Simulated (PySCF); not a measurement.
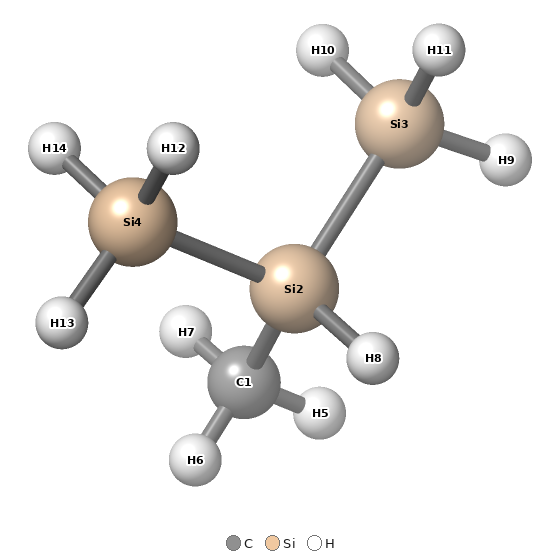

Geometry used (CH₁₀Si₃, SMILES C[SiH]([SiH3])[SiH3]).

GIAO shifts, WP04/pcSseg-1, PySCF 2.14.0, at a PBE0-D3(BJ)/def2-SVP geometry (no frequency check), against TMS for ¹H computed at the same level. Gas phase, fully decoupled, line heights follow the number of nuclei, widths are arbitrary (no quadrupolar broadening); values of one conformer, averaged over methyl-type rotors and exact or near symmetry.

Question: Predict the ¹H spectrum.

Answer: 3 signals.


```csv
δ (ppm),nuclei,atoms
3.27,1,H8
3.03,6,"H9, H10, H11, H12, H13, H14"
0.37,3,"H5, H6, H7"
```

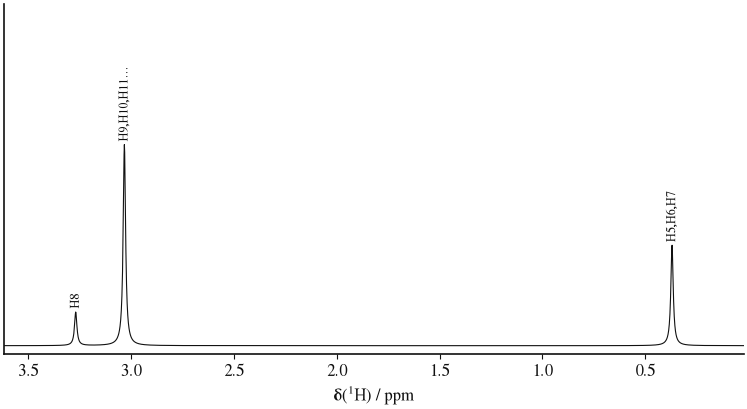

Time and hardware: the WP04/pcSseg-1 NMR shielding run behind this (14 atoms in its input) took 11 s of wall time on one thread of Arm Neoverse V1, with a peak memory of 0.76 GiB. The host was shared with other jobs, which can slow a run.
